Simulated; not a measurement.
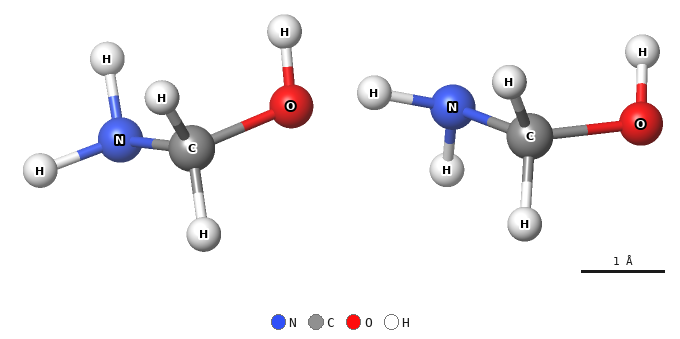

Two geometries of CH$_{5}$NO, drawn at one scale. One is the start of a relaxation, the other its converged end. A ball-and-stick model, seen from a free direction.

Computed with an electronic-structure code, RKS BLYP-D4/def2-SVP. (no spin polarisation; force threshold 0.015 eV/Å; at most 40 steps)

Which one is relaxed?

Answer. The right one is the relaxed one. The run was meant to prepare an end point of a later path (torsion) calculation, from a guessed geometry; whether the relaxed structure still is that end point isn't judged here. An H atom moves most after the best rigid fit: 1.19 Å. By element the largest moves are H 1.19 Å, N 0.43 Å, O 0.27 Å, C 0.17 Å. Some distances before and after: H–O 0.905 → 0.980 Å, C–N 1.411 → 1.460 Å, H–N 1.077 → 1.029 Å, C–O 1.382 → 1.417 Å. Bond angles that change, for instance: N–C–O 103.9° → 110.5°, N–C–H 112.0° → 106.8°, O–C–H 109.7° → 104.7°. Among other motions, groups turn about C–N by about 100°, C–O by about 35°. Over 13 accepted moves (15 points after the start) the energy falls by 0.636 eV. The largest force component goes from 3.8 to 0.012 eV/Å. The line search rejected the trial steps at points 4, 12 of the run, counted from 0. The run took 28 s on 1 thread of Arm Neoverse V1, with other jobs on the host, peak memory 0.23 GiB.
